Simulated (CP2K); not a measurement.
**GFN0-xTB run of C3H7BN− (SMILES [BH3-]C(C)C#N)**

Aim: the energy difference between two shapes of C3H7BN− at GFN0-xTB, from 2 runs. 

The calculation is run with CP2K 2026.2.

2 further runs of the same task are left out: 1 that didn't finish, 1 set aside as unsound or not needed.

## 1. The molecule

C3H7BN−: 12 atoms, total charge -1, spin state singlet. SMILES: `[BH3-]C(C)C#N`. The coordinates come from a GFN2-xTB relaxation.

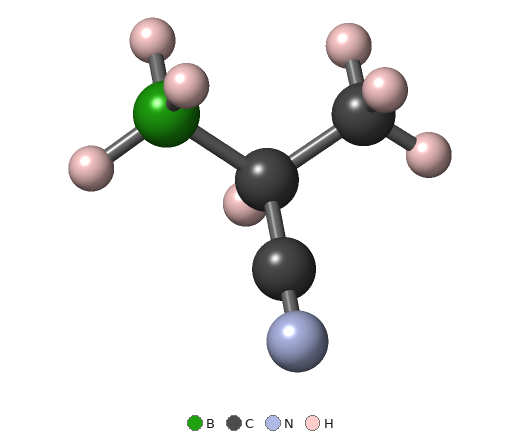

Viewed from a chosen angle; boron green, carbon dark grey, nitrogen light blue, hydrogen pink.

## 2. The energy at GFN0-xTB

Input file molecule.xyz:

```xyz
12

B     -1.292190    -0.531500    -0.378790
C     -0.027350     0.264900     0.422700
C      1.321720    -0.401050     0.150710
C      0.001510     1.623040     0.033570
N      0.016130     2.728910    -0.298700
H     -2.342330     0.016340    -0.112470
H     -1.304780    -1.677670     0.033090
H     -1.095920    -0.516610    -1.575580
H     -0.244250     0.225940     1.498040
H      1.277480    -1.446690     0.454280
H      1.543110    -0.369000    -0.915530
H      2.146880     0.083380     0.688670
```

Input file gas.inp:

```
&GLOBAL
    PROJECT gas
    RUN_TYPE ENERGY
    PRINT_LEVEL MEDIUM
&END GLOBAL

&FORCE_EVAL
    METHOD QUICKSTEP
    &DFT
        CHARGE -1
        &QS
            METHOD XTB
            EPS_DEFAULT 1.0E-10
            &XTB
                GFN_TYPE 0
                CHECK_ATOMIC_CHARGES F
            &END XTB
        &END QS
        &POISSON
            PERIODIC NONE
            POISSON_SOLVER ANALYTIC
        &END POISSON
        &SCF
            SCF_GUESS ATOMIC
            EPS_SCF 1.0E-07
            MAX_SCF 150
            ADDED_MOS 2
            &DIAGONALIZATION
                ALGORITHM STANDARD
            &END DIAGONALIZATION
            &MIXING
                METHOD DIRECT_P_MIXING
                ALPHA 0.4
            &END MIXING
            &SMEAR ON
                METHOD FERMI_DIRAC
                ELECTRONIC_TEMPERATURE [K] 300
            &END SMEAR
        &END SCF
        &PRINT
            &MOMENTS
                PERIODIC F
                REFERENCE COM
                MAX_MOMENT 1
            &END MOMENTS
            &MO ON
                ENERGIES T
                OCCUPATION_NUMBERS T
                NDIGITS 6
                &EACH
                    QS_SCF 0
                &END EACH
                ADD_LAST NUMERIC
            &END MO
            &HIRSHFELD OFF
            &END HIRSHFELD
        &END PRINT
    &END DFT
    # structure
    &SUBSYS
        &CELL
            ABC 20.5 20.4 19.1
            PERIODIC NONE
        &END CELL
        &TOPOLOGY
            COORD_FILE_NAME molecule.xyz
            COORD_FILE_FORMAT XYZ
            &CENTER_COORDINATES
            &END CENTER_COORDINATES
        &END TOPOLOGY
    &END SUBSYS
&END FORCE_EVAL
```

Launch:

```console
$ OMP_NUM_THREADS=1 cp2k.psmp gas.inp > gas.out
```

Output:

```text
CP2K| version string:                                       CP2K version 2026.2
[...]
 GLOBAL| Method name                                                        CP2K
[...]
 GLOBAL| Run type                                                         ENERGY
[...]
                             - Atoms:                                         12
[...]
                             - Spherical basis functions:                     34
[...]
 Number of electrons:                                                         28
[...]
  Fermi energy:                                                -0.27429820555873
[...]
 TB_DIPOLE| Moment [Debye]          5.09546384      -0.49540103       2.55185562
 TB_DIPOLE| Derivative [a.u.]       0.00000000       0.00000000       0.00000000
[...]
 ENERGY| Total FORCE_EVAL ( QS ) energy [hartree]            -15.983467601092105
[...]
```

Wall time 1.2 s (1 thread of Intel Xeon Platinum 8259CL at 2.50GHz (Skylake/Cascade Lake), shared host); peak memory 0.19 GiB.

## 3. The distorted shape at the same level

Input file molecule.xyz:

```xyz
12

B     -1.304283    -0.511885    -0.360590
C     -0.041762     0.267626     0.462034
C      1.343970    -0.365193     0.140689
C     -0.037682     1.609420     0.021675
N     -0.014222     2.759728    -0.299885
H     -2.315200     0.062185    -0.101352
H     -1.293465    -1.653531     0.053813
H     -1.073721    -0.502491    -1.528850
H     -0.264017     0.242026     1.473502
H      1.253260    -1.455065     0.494285
H      1.548244    -0.371842    -0.918659
H      2.175920     0.102728     0.700006
```

Input file molecule.inp:

```
&GLOBAL
   PROJECT_NAME molecule
   RUN_TYPE ENERGY
   PRINT_LEVEL MEDIUM
&END GLOBAL

&FORCE_EVAL
   METHOD QS
   &DFT
      CHARGE -1
      MULTIPLICITY 1
      &QS
         METHOD XTB
         EPS_DEFAULT 1.0E-10
         &XTB
            GFN_TYPE 0
            CHECK_ATOMIC_CHARGES F
         &END XTB
      &END QS
      &POISSON
         PERIODIC NONE
         POISSON_SOLVER ANALYTIC
      &END POISSON
      &SCF
         SCF_GUESS ATOMIC
         EPS_SCF 1.0E-07
         MAX_SCF 150
         ADDED_MOS 2
         &DIAGONALIZATION
            ALGORITHM STANDARD
         &END DIAGONALIZATION
         &MIXING
            METHOD DIRECT_P_MIXING
            ALPHA 0.4
         &END MIXING
         &SMEAR ON
            METHOD FERMI_DIRAC
            ELECTRONIC_TEMPERATURE [K] 300
         &END SMEAR
      &END SCF
      &PRINT
         &MOMENTS
            PERIODIC F
            REFERENCE COM
            MAX_MOMENT 1
         &END MOMENTS
         &MO ON
            ENERGIES T
            OCCUPATION_NUMBERS T
            NDIGITS 6
            &EACH
               QS_SCF 0
            &END EACH
            ADD_LAST NUMERIC
         &END MO
         &HIRSHFELD OFF
         &END HIRSHFELD
      &END PRINT
   &END DFT
   &SUBSYS
      &CELL
         ABC [angstrom] 20.5 20.4 19
         PERIODIC NONE
      &END CELL
      &TOPOLOGY
         COORD_FILE_NAME molecule.xyz
         COORD_FILE_FORMAT XYZ
         &CENTER_COORDINATES
         &END CENTER_COORDINATES
      &END TOPOLOGY
   &END SUBSYS
&END FORCE_EVAL
```

Launch:

```console
$ OMP_NUM_THREADS=1 cp2k.psmp -i molecule.inp > molecule.out 2>&1
```

Output:

```text
CP2K| version string:                                       CP2K version 2026.2
[...]
 GLOBAL| Method name                                                        CP2K
[...]
 GLOBAL| Run type                                                         ENERGY
[...]
                             - Atoms:                                         12
[...]
                             - Spherical basis functions:                     34
[...]
 Number of electrons:                                                         28
[...]
  Fermi energy:                                                -0.28813258887235
[...]
 TB_DIPOLE| Moment [Debye]          4.81784729      -1.26002621       2.53948563
 TB_DIPOLE| Derivative [a.u.]       0.00000000       0.00000000       0.00000000
[...]
 ENERGY| Total FORCE_EVAL ( QS ) energy [hartree]            -15.976056912303827
[...]
```

Run time: 1.1 s. Hardware: 1 thread of Intel Xeon Platinum 8259CL at 2.50GHz (Skylake/Cascade Lake), shared host; peak memory 0.19 GiB.

## 4. Summary of results

Level: GFN0-xTB.

```
                              quantity         value
             first shape: total energy  -15.98347 Eh
              first shape: HOMO energy     -11.81 eV
              first shape: LUMO energy      -6.57 eV
            first shape: HOMO–LUMO gap       5.25 eV
        first shape: dispersion energy  -9.43 kJ/mol
         distorted shape: total energy  -15.97606 Eh
          distorted shape: HOMO energy     -11.77 eV
          distorted shape: LUMO energy      -6.94 eV
        distorted shape: HOMO–LUMO gap       4.82 eV
    distorted shape: dispersion energy  -9.41 kJ/mol
energy change with the atoms displaced      0.202 eV
```

In words: With the atoms displaced the energy rises by 0.20 eV (19.5 kJ/mol). The first shape isn't relaxed at this level, so the change isn't measured from a minimum.
